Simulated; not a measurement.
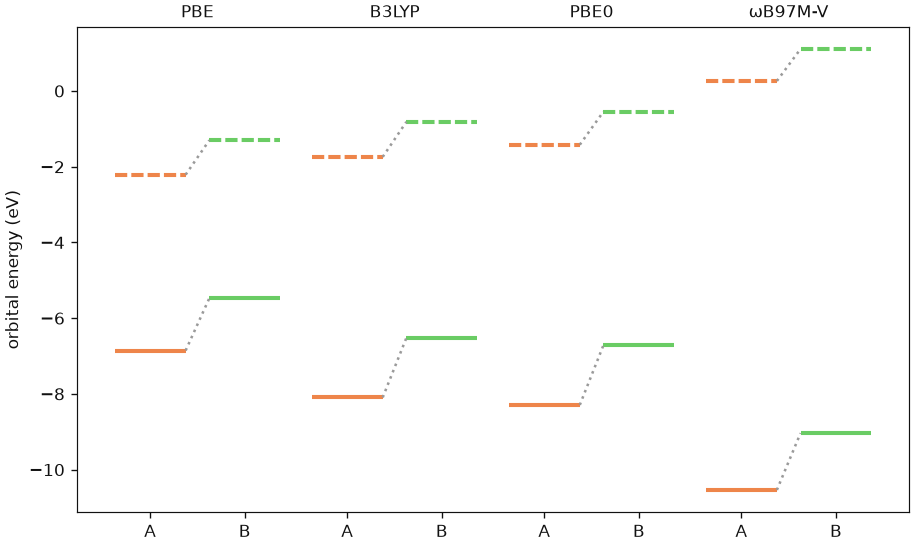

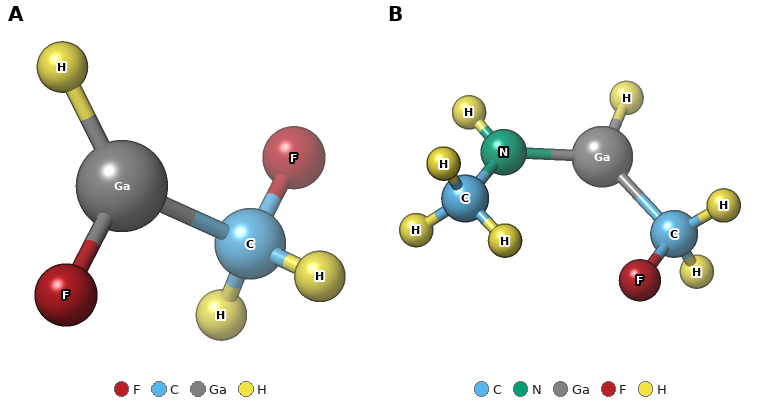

One change: A, CH₃F₂Ga (SMILES F[CH2][GaH][F]), becomes B, C₂H₇FGaN (SMILES C[NH][GaH][CH2]F). F on Ga is replaced by CH₄N (bound through N). HOMO (solid) and LUMO (dashed) computed in def2-TZVPP at PBE0-D4/def2-TZVP geometries, both minima by their frequencies, gas phase. Empty levels above zero depend strongly on the basis.

Q: What does the change do to HOMO and LUMO?

A: PBE: the HOMO rises by 1.38 eV, the LUMO rises by 0.91 eV, and the separation goes from 4.64 to 4.17 eV. B3LYP: the HOMO rises by 1.57 eV, the LUMO rises by 0.92 eV, and the separation goes from 6.35 to 5.71 eV. PBE0: the HOMO rises by 1.58 eV, the LUMO rises by 0.88 eV, and the separation goes from 6.87 to 6.17 eV. ωB97M-V: the HOMO rises by 1.50 eV, the LUMO rises by 0.84 eV, and the separation goes from 10.80 to 10.15 eV.

Q: Do the functionals agree on the effect?

A: They agree on the direction for both levels; the HOMO shift lies between 1.38 and 1.58 eV and the LUMO shift between 0.84 and 0.92 eV, while the separations themselves differ by up to 6.2 eV between functionals.

Note: one conformer of each flexible molecule.
